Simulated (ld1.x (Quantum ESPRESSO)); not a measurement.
# Pseudopotential generation for Tc: RRKJ, PBE, part 2 of 2

Do these settings give a usable potential? It is generated, then checked for transferability, scattering, ghosts and hardness.

ld1.x (Quantum ESPRESSO) 7.5; PBE, scalar-relativistic. Step numbers count through all parts.

## (3) Testing the new file in other configurations

The input, Tc.test.in:

```
 &input
   title='Tc', zed=43., rel=1, dft='PBE', iswitch=2,
   config='[Kr] 4d5 5s2 5p0'
 /
 &test
   file_pseudo='Tc.UPF', nconf=8,
   configts(1)='4s2 4p6 4d5 5s2 5p0',
   configts(2)='4s2 4p6 4d5 5s1 5p0',
   configts(3)='4s2 4p6 4d5 5s0 5p0',
   configts(4)='4s2 4p6 4d4 5s0 5p0',
   configts(5)='4s2 4p6 4d4 5s2 5p1',
   configts(6)='4s2 4p6 4d5 5s0 5p1',
   configts(7)='4s2 4p6 4d5 5s0 5p2',
   configts(8)='4s2 4p6 4d5.5 5s1.5 5p0'
 /
```

Run with:

```console
$ ld1.x < Tc.test.in > Tc.test.out
```

Tc.test.out, the pseudopotential blocks:

```text
     ---------------------- Testing the pseudopotential ----------------------

     Tc
     scalar relativistic calculation

     atomic number is 43.00   valence charge is 15.00
     dft =PBE   lsd =0 sic =0 latt =0  beta=0.20 tr2=1.0E-14
     mesh =1231 r(mesh) = 100.86670 xmin = -7.00 dx = 0.01250

     n l     nl             e AE (Ry)        e PS (Ry)    De AE-PS (Ry)
     1 0     4S   1( 2.00)       -5.39325       -5.39334        0.00008
     2 1     4P   1( 6.00)       -3.33261       -3.33261       -0.00000
     3 2     4D   1( 5.00)       -0.48964       -0.48964       -0.00000
     2 0     5S   1( 2.00)       -0.37064       -0.38323        0.01258  !
     3 1     5P   1( 0.00)       -0.10285       -0.10678        0.00393

     eps = 3.9E-15  iter = 14

     Etot =   -8571.189731 Ry,   -4285.594865 Ha, -116616.977176 eV
     Etotps =  -238.691820 Ry,    -119.345910 Ha,   -3247.567649 eV

     Ekin =      54.473413 Ry,      27.236707 Ha,     741.148546 eV
     Encl =    -354.097205 Ry,    -177.048602 Ha,   -4817.737901 eV
     Ehrt =     132.758887 Ry,      66.379444 Ha,    1806.276679 eV
     Ecxc =     -96.771315 Ry,     -48.385657 Ha,   -1316.640808 eV
     (Ecc =     -76.256090 Ry,     -38.128045 Ha,   -1037.516956 eV)
     Epseu=      24.944399 Ry,      12.472199 Ha,     339.385836 eV

     ---------------------- End of pseudopotential test ----------------------

     ---------------------- Testing the pseudopotential ----------------------

     Tc
     scalar relativistic calculation

     atomic number is 43.00   valence charge is 15.00
     dft =PBE   lsd =0 sic =0 latt =0  beta=0.20 tr2=1.0E-14
     mesh =1231 r(mesh) = 100.86670 xmin = -7.00 dx = 0.01250

     n l     nl             e AE (Ry)        e PS (Ry)    De AE-PS (Ry)
     1 0     4S   1( 2.00)       -5.94928       -5.96903        0.01975  !
     2 1     4P   1( 6.00)       -3.88973       -3.90885        0.01912  !
     3 2     4D   1( 5.00)       -1.03602       -1.05386        0.01784  !
     2 0     5S   1( 1.00)       -0.83742       -0.87569        0.03827  !
     3 1     5P   1( 0.00)       -0.50476       -0.53471        0.02995  !

     eps = 3.9E-15  iter = 15

     Etot =   -8570.590496 Ry,   -4285.295248 Ha, -116608.824173 eV
     Etotps =  -238.067596 Ry,    -119.033798 Ha,   -3239.074658 eV
     dEtot_ae =       0.599235 Ry
     dEtot_ps =       0.624223 Ry,   Delta E=      -0.024989 Ry

     Ekin =      54.511976 Ry,      27.255988 Ha,     741.673223 eV
     Encl =    -345.492432 Ry,    -172.746216 Ha,   -4700.664002 eV
     Ehrt =     124.523582 Ry,      62.261791 Ha,    1694.229649 eV
     Ecxc =     -96.301856 Ry,     -48.150928 Ha,   -1310.253501 eV
     (Ecc =     -76.256090 Ry,     -38.128045 Ha,   -1037.516956 eV)
     Epseu=      24.691133 Ry,      12.345566 Ha,     335.939973 eV

     ---------------------- End of pseudopotential test ----------------------

     ---------------------- Testing the pseudopotential ----------------------

     Tc
     scalar relativistic calculation

     atomic number is 43.00   valence charge is 15.00
     dft =PBE   lsd =0 sic =0 latt =0  beta=0.20 tr2=1.0E-14
     mesh =1231 r(mesh) = 100.86670 xmin = -7.00 dx = 0.01250

     n l     nl             e AE (Ry)        e PS (Ry)    De AE-PS (Ry)
     1 0     4S   1( 2.00)       -6.58649       -6.62649        0.04000  !
     2 1     4P   1( 6.00)       -4.52668       -4.56568        0.03900  !
     3 2     4D   1( 5.00)       -1.65381       -1.69071        0.03690  !
     2 0     5S   1( 0.00)       -1.35329       -1.42104        0.06775  !
     3 1     5P   1( 0.00)       -0.96265       -1.02602        0.06337  !

     eps = 6.0E-15  iter = 18

     Etot =   -8569.498933 Ry,   -4284.749466 Ha, -116593.972699 eV
     Etotps =  -236.922944 Ry,    -118.461472 Ha,   -3223.500876 eV
     dEtot_ae =       1.690798 Ry
     dEtot_ps =       1.768875 Ry,   Delta E=      -0.078077 Ry

     Ekin =      54.407223 Ry,      27.203611 Ha,     740.247976 eV
     Encl =    -335.599181 Ry,    -167.799591 Ha,   -4566.059475 eV
     Ehrt =     115.744212 Ry,      57.872106 Ha,    1574.780223 eV
     Ecxc =     -95.773572 Ry,     -47.886786 Ha,   -1303.065831 eV
     (Ecc =     -76.256090 Ry,     -38.128045 Ha,   -1037.516956 eV)
     Epseu=      24.298375 Ry,      12.149187 Ha,     330.596232 eV

     ---------------------- End of pseudopotential test ----------------------

     ---------------------- Testing the pseudopotential ----------------------

     Tc
     scalar relativistic calculation

     atomic number is 43.00   valence charge is 15.00
     dft =PBE   lsd =0 sic =0 latt =0  beta=0.20 tr2=1.0E-14
     mesh =1231 r(mesh) = 100.86670 xmin = -7.00 dx = 0.01250

     n l     nl             e AE (Ry)        e PS (Ry)    De AE-PS (Ry)
     1 0     4S   1( 2.00)       -7.61964       -7.65800        0.03835  !
     2 1     4P   1( 6.00)       -5.54023       -5.57895        0.03872  !
     3 2     4D   1( 4.00)       -2.58376       -2.62267        0.03891  !
     2 0     5S   1( 0.00)       -2.04005       -2.12637        0.08632  !
     3 1     5P   1( 0.00)       -1.57145       -1.65614        0.08469  !

     eps = 9.6E-15  iter = 20

     Etot =   -8567.389098 Ry,   -4283.694549 Ha, -116565.266936 eV
     Etotps =  -234.774824 Ry,    -117.387412 Ha,   -3194.274208 eV
     dEtot_ae =       3.800633 Ry
     dEtot_ps =       3.916996 Ry,   Delta E=      -0.116363 Ry

     Ekin =      52.020833 Ry,      26.010417 Ha,     707.779496 eV
     Encl =    -319.642672 Ry,    -159.821336 Ha,   -4348.960109 eV
     Ehrt =     103.144082 Ry,      51.572041 Ha,    1403.346723 eV
     Ecxc =     -94.799210 Ry,     -47.399605 Ha,   -1289.808961 eV
     (Ecc =     -76.256090 Ry,     -38.128045 Ha,   -1037.516956 eV)
     Epseu=      24.502143 Ry,      12.251072 Ha,     333.368643 eV

     ---------------------- End of pseudopotential test ----------------------

     ---------------------- Testing the pseudopotential ----------------------

     Tc
     scalar relativistic calculation

     atomic number is 43.00   valence charge is 15.00
     dft =PBE   lsd =0 sic =0 latt =0  beta=0.20 tr2=1.0E-14
     mesh =1231 r(mesh) = 100.86670 xmin = -7.00 dx = 0.01250

     n l     nl             e AE (Ry)        e PS (Ry)    De AE-PS (Ry)
     1 0     4S   1( 2.00)       -5.75437       -5.73849       -0.01588  !
     2 1     4P   1( 6.00)       -3.67918       -3.66432       -0.01486  !
     3 2     4D   1( 4.00)       -0.77098       -0.76038       -0.01059  !
     2 0     5S   1( 2.00)       -0.50191       -0.51029        0.00838  !
     3 1     5P   1( 1.00)       -0.18461       -0.18262       -0.00199

     eps = 6.3E-15  iter = 14

     Etot =   -8570.704208 Ry,   -4285.352104 Ha, -116610.371296 eV
     Etotps =  -238.212336 Ry,    -119.106168 Ha,   -3241.043940 eV
     dEtot_ae =       0.485523 Ry
     dEtot_ps =       0.479484 Ry,   Delta E=       0.006039 Ry

     Ekin =      53.012237 Ry,      26.506118 Ha,     721.268222 eV
     Encl =    -348.669305 Ry,    -174.334653 Ha,   -4743.887566 eV
     Ehrt =     128.403146 Ry,      64.201573 Ha,    1747.013804 eV
     Ecxc =     -96.383159 Ry,     -48.191579 Ha,   -1311.359682 eV
     (Ecc =     -76.256090 Ry,     -38.128045 Ha,   -1037.516956 eV)
     Epseu=      25.424745 Ry,      12.712373 Ha,     345.921283 eV

     ---------------------- End of pseudopotential test ----------------------

     ---------------------- Testing the pseudopotential ----------------------

     Tc
     scalar relativistic calculation

     atomic number is 43.00   valence charge is 15.00
     dft =PBE   lsd =0 sic =0 latt =0  beta=0.20 tr2=1.0E-14
     mesh =1231 r(mesh) = 100.86670 xmin = -7.00 dx = 0.01250

     n l     nl             e AE (Ry)        e PS (Ry)    De AE-PS (Ry)
     1 0     4S   1( 2.00)       -6.04428       -6.06224        0.01796  !
     2 1     4P   1( 6.00)       -3.98441       -4.00167        0.01727  !
     3 2     4D   1( 5.00)       -1.12230       -1.13816        0.01586  !
     2 0     5S   1( 0.00)       -0.89394       -0.93069        0.03675  !
     3 1     5P   1( 1.00)       -0.55286       -0.57888        0.02601  !

     eps = 5.1E-15  iter = 28

     Etot =   -8570.253700 Ry,   -4285.126850 Ha, -116604.241833 eV
     Etotps =  -237.721105 Ry,    -118.860553 Ha,   -3234.360405 eV
     dEtot_ae =       0.936030 Ry
     dEtot_ps =       0.970715 Ry,   Delta E=      -0.034684 Ry

     Ekin =      54.810544 Ry,      27.405272 Ha,     745.735445 eV
     Encl =    -344.096457 Ry,    -172.048228 Ha,   -4681.670796 eV
     Ehrt =     123.284107 Ry,      61.642053 Ha,    1677.365727 eV
     Ecxc =     -96.199549 Ry,     -48.099774 Ha,   -1308.861540 eV
     (Ecc =     -76.256090 Ry,     -38.128045 Ha,   -1037.516956 eV)
     Epseu=      24.480249 Ry,      12.240125 Ha,     333.070759 eV

     ---------------------- End of pseudopotential test ----------------------

     ---------------------- Testing the pseudopotential ----------------------

     Tc
     scalar relativistic calculation

     atomic number is 43.00   valence charge is 15.00
     dft =PBE   lsd =0 sic =0 latt =0  beta=0.20 tr2=1.0E-14
     mesh =1231 r(mesh) = 100.86670 xmin = -7.00 dx = 0.01250

     n l     nl             e AE (Ry)        e PS (Ry)    De AE-PS (Ry)
     1 0     4S   1( 2.00)       -5.59784       -5.59609       -0.00175
     2 1     4P   1( 6.00)       -3.53746       -3.53530       -0.00217
     3 2     4D   1( 5.00)       -0.67919       -0.67679       -0.00241
     2 0     5S   1( 0.00)       -0.49401       -0.50722        0.01321  !
     3 1     5P   1( 2.00)       -0.19671       -0.19575       -0.00096

     eps = 5.1E-15  iter = 20

     Etot =   -8570.622968 Ry,   -4285.311484 Ha, -116609.265980 eV
     Etotps =  -238.101808 Ry,    -119.050904 Ha,   -3239.540131 eV
     dEtot_ae =       0.566762 Ry
     dEtot_ps =       0.590012 Ry,   Delta E=      -0.023249 Ry

     Ekin =      55.008566 Ry,      27.504283 Ha,     748.429675 eV
     Encl =    -351.073591 Ry,    -175.536795 Ha,   -4776.599536 eV
     Ehrt =     129.943979 Ry,      64.971989 Ha,    1767.977895 eV
     Ecxc =     -96.549470 Ry,     -48.274735 Ha,   -1313.622454 eV
     (Ecc =     -76.256090 Ry,     -38.128045 Ha,   -1037.516956 eV)
     Epseu=      24.568707 Ry,      12.284354 Ha,     334.274290 eV

     ---------------------- End of pseudopotential test ----------------------

     ---------------------- Testing the pseudopotential ----------------------

     Tc
     scalar relativistic calculation

     atomic number is 43.00   valence charge is 15.00
     dft =PBE   lsd =0 sic =0 latt =0  beta=0.20 tr2=1.0E-14
     mesh =1231 r(mesh) = 100.86670 xmin = -7.00 dx = 0.01250

     n l     nl             e AE (Ry)        e PS (Ry)    De AE-PS (Ry)
     1 0     4S   1( 2.00)       -5.27651       -5.28349        0.00698  !
     2 1     4P   1( 6.00)       -3.22180       -3.22828        0.00649  !
     3 2     4D   1( 5.50)       -0.40578       -0.41047        0.00469
     2 0     5S   1( 1.50)       -0.33775       -0.35322        0.01547  !
     3 1     5P   1( 0.00)       -0.08682       -0.09292        0.00610  !

     eps = 6.5E-15  iter = 14

     Etot =   -8571.236354 Ry,   -4285.618177 Ha, -116617.611511 eV
     Etotps =  -238.732541 Ry,    -119.366271 Ha,   -3248.121695 eV
     dEtot_ae =      -0.046623 Ry
     dEtot_ps =      -0.040722 Ry,   Delta E=      -0.005901 Ry

     Ekin =      55.185257 Ry,      27.592629 Ha,     750.833677 eV
     Encl =    -355.828121 Ry,    -177.914061 Ha,   -4841.288221 eV
     Ehrt =     134.134684 Ry,      67.067342 Ha,    1824.995350 eV
     Ecxc =     -96.897312 Ry,     -48.448656 Ha,   -1318.355087 eV
     (Ecc =     -76.256090 Ry,     -38.128045 Ha,   -1037.516956 eV)
     Epseu=      24.672950 Ry,      12.336475 Ha,     335.692586 eV

     ---------------------- End of pseudopotential test ----------------------
```

Energies count from the reference configuration 4s2 4p6 4d5 5s2 5p0; the error is all-electron less pseudo.

```tsv
valence configuration	charge	ΔE all-electron (eV)	error AE − PS (meV)
4s2 4p6 4d5 5s1 5p0	+1	8.153	-340
4s2 4p6 4d5 5s0 5p0	+2	23.004	-1062
4s2 4p6 4d4 5s0 5p0	+3	51.710	-1583
4s2 4p6 4d4 5s2 5p1	0	6.606	+82
4s2 4p6 4d5 5s0 5p1	+1	12.735	-472
4s2 4p6 4d5 5s0 5p2	0	7.711	-316
4s2 4p6 4d5.5 5s1.5 5p0	0	-0.634	-80
```

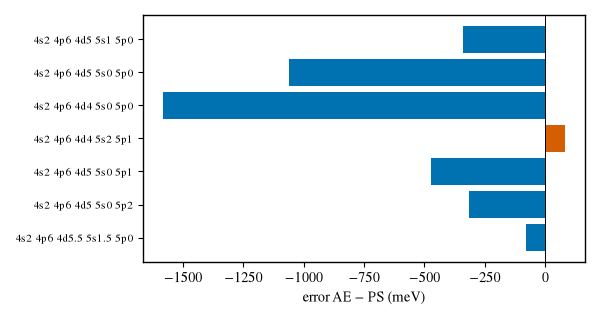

Error of the potential in each test configuration.

## (4) Scattering by logarithmic derivatives

Taken from the files of the generation run. The phase is arctan(r·u′/u) with u = r·R, unwrapped, with energies in Ry. A pole is an energy at which the radial function vanishes at the test radius. The pseudo phase is shifted by a multiple of π to meet the all-electron one at the reference energy. Levels narrower than the energy grid can be missing from the poles. The last column is the largest difference on the grid between −1 and +1 Ry.

| channel | radius (bohr) | reference (Ry) | poles AE | poles PS | window around the reference with phases within 0.05 rad (Ry) | largest difference near zero (rad) |
| --- | --- | --- | --- | --- | --- | --- |
| s | 1.95 | -5.39 | -5.04 | -5.04 | below 0.1 | 0.146 |
| p | 1.95 | -3.33 | -2.72 | -2.72 | below 1.1 | 0.033 |
| d | 1.95 | -0.49 | 1.01 | 1.00 | the whole range | 0.001 |

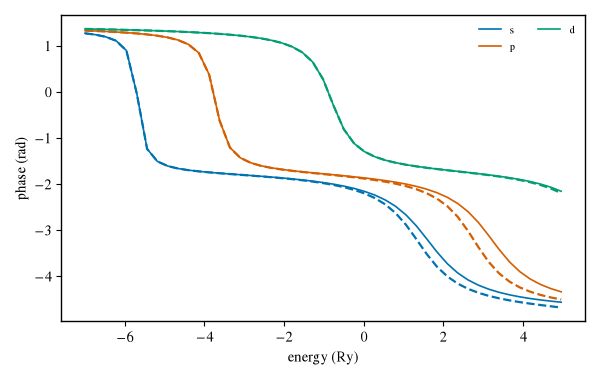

Phases by channel: all-electron solid, pseudo dashed.

## (5) Plane-wave convergence, by spherical Bessel functions

This step uses the generator's waves and projectors in a separate script. Basis: spherical Bessel functions vanishing at 20 bohr, q² up to the cutoff; potential fixed at the reference.

All-electron valence levels (Ry): 4s -5.3933, 5s -0.3706, 4p -3.3326, 5p -0.1028, 4d -0.4896. The lowest levels of each channel (Ry) by cutoff; the last column sums, over occupied levels, occupation times the distance from the level at 400 Ry. A positive value at high cutoff is not a bound level.

```csv
cutoff (Ry),s #1,s #2,p #1,p #2,d #1,f #1,Σ f·Δε (mRy)
8,-4.6000,-0.3307,-2.4725,-0.0566,-0.0202,0.1081,9200.2
15,-4.6650,-0.3400,-3.2281,-0.0951,-0.2183,0.1081,3527.3
21,-4.8947,-0.3484,-3.3177,-0.1032,-0.3743,0.1081,1733.5
35,-5.2497,-0.3713,-3.3324,-0.1064,-0.4765,0.1081,378.2
50,-5.3678,-0.3801,-3.3326,-0.1066,-0.4876,0.1081,68.2
60,-5.3752,-0.3806,-3.3326,-0.1067,-0.4876,0.1081,52.1
90,-5.3793,-0.3812,-3.3326,-0.1068,-0.4893,0.1081,34.5
120,-5.3876,-0.3824,-3.3326,-0.1068,-0.4897,0.1081,13.4
140,-5.3910,-0.3829,-3.3326,-0.1068,-0.4897,0.1081,5.6
160,-5.3925,-0.3831,-3.3326,-0.1068,-0.4897,0.1081,2.2
180,-5.3931,-0.3832,-3.3326,-0.1068,-0.4897,0.1081,0.7
230,-5.3933,-0.3832,-3.3326,-0.1068,-0.4897,0.1081,0.2
400,-5.3934,-0.3832,-3.3326,-0.1068,-0.4897,0.1081,0.0
```

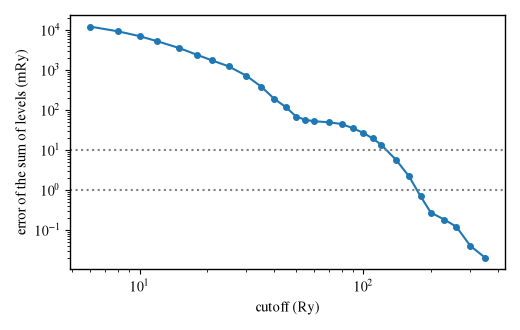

Occupation-weighted error of the valence levels against the cutoff; the dotted lines mark 10 and 1 mRy.

The sum stays within 10 mRy from 140 Ry and within 1 mRy from 180 Ry. The sum leaves out empty levels, which can need more. Ghost test: no level below the all-electron spectrum of its channel (s, p, d, f tested).

## (6) Summary of results

What follows sums up all 2 parts.

| quantity | value |
| --- | --- |
| cutoffs for 10 and 1 mRy, occupied levels | 140 Ry and 180 Ry |
| bound ghosts | none found |
| largest miss of a reference level | 171 meV (5s) |
| largest test error (AE − PS) | -1583 meV, for 4s2 4p6 4d4 5s0 5p0 |
| largest phase difference near zero energy, channels read | 0.146 rad |

What this shows: Already in the reference configuration the 5s level is off by 171 meV; it has no partial wave or projector of its own. The worst unpolarised test, 4s2 4p6 4d4 5s0 5p0, is off by 1583 meV on 51.7 eV; by total energies transferability rates as poor. That test lies far up in energy; among those under 40 eV, nearer to bonding, the largest error is 1062 meV. By its cutoff, 140 Ry for the looser tolerance, it is very hard. The slowest occupied level is 4s: taken alone it needs 160 Ry to come within 1 mRy, against 120 Ry for 5s. The Bessel-basis test finds no level below the valence levels. Of the channels read, s scatters worst near zero energy, by up to 0.15 rad. These are tests on the free atom; a crystal test is still owed.

The calculation behind this took 3.3 s of wall time on one thread (processor not recorded).
